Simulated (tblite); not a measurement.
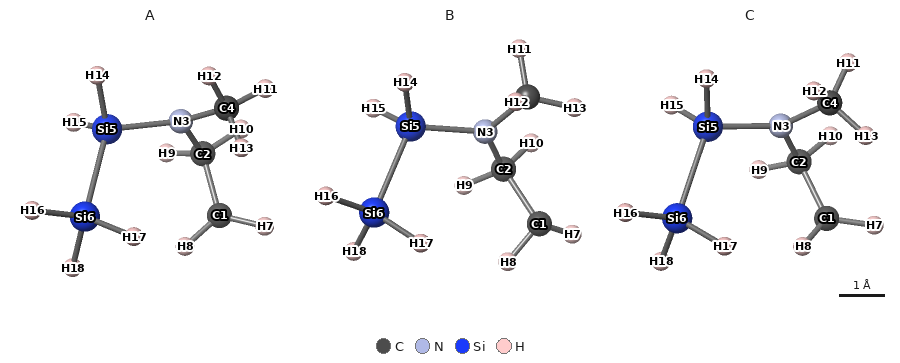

3 geometries from one relaxation of C3H12NSi2 (multiplicity 2), in shuffled order. The picture is a ball-and-stick view, seen at a tilt.

Method: GFN2-xTB geometry optimisation, gas phase in tblite 0.8.0. 

### Order the frames from highest to lowest energy.

B, C, A. They are steps 0, 66, 167, at +0.997 eV, +0.073 eV relative to the last. After 167 geometry steps the energy has fallen by 0.997 eV. The atom that moves furthest after the best rigid fit is H13 (1.42 Å). By element the largest moves are H 1.42 Å, C 0.61 Å, Si 0.33 Å, N 0.31 Å. Among the contacts that change: Si5–Si6 2.239 → 2.316 Å, C2–N3 1.397 → 1.466 Å, C1–C2 1.514 → 1.471 Å, C1–H7 1.116 → 1.074 Å. Bond angles that change, for instance: C2–C1–H8 106.7° → 118.9°, C2–C1–H7 108.8° → 120.6°, H7–C1–H8 106.3° → 117.6°.

Cost: the GFN2-xTB geometry optimisation behind this (18 atoms in its input) took 2.5 s (wall time) on one thread of Intel Xeon at 2.5 GHz, with a peak memory of 0.18 GiB. The host was shared with other jobs, which can slow a run.
